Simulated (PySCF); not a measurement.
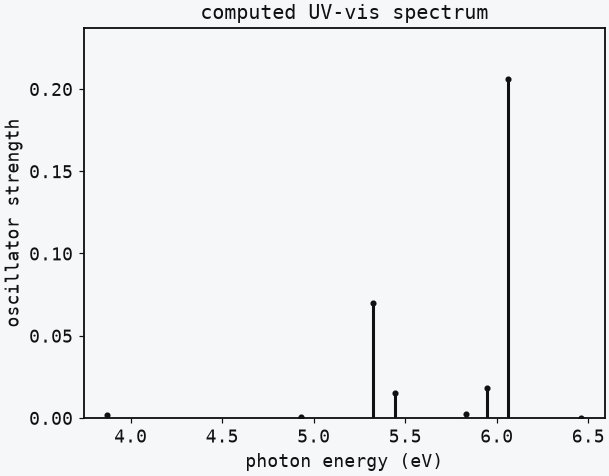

Computed absorption of C₅H₉GaGe, SMILES C#[C][GaH][CH]1[CH2][GeH2][CH2]1, singlet. Vertical TDDFT excitations, PBE0/def2-SVPD, PySCF, at a GFN2-xTB geometry (no frequency check), gas phase. The lowest 8 singlet states are shown.

**Does any vertical transition fall in the visible?**

No singlet lies below 3.1 eV (beyond 400 nm), so at this level no vertical transition falls in the visible.

**Where is the lowest singlet, and is it bright?**

S1 lies at 3.87 eV (320 nm) with f = 0.002, mainly HOMO → LUMO (98 %); it is dark or nearly so.

**Which of the computed transitions is the brightest, and what character does the calculation give it?**

S7 at 6.06 eV (205 nm), f = 0.206, mainly HOMO → LUMO+1 (68 %).

Note: the tight-binding geometry is rougher than a DFT one and adds to the error; one conformer of a flexible molecule; core orbitals are frozen in the response.

The TDDFT PBE0/def2-SVPD run behind this (16 atoms in its input) took 80 s of wall time on one thread of Arm Neoverse V1, with a peak memory of 0.99 GiB. The host was shared with other jobs, which can slow a run.
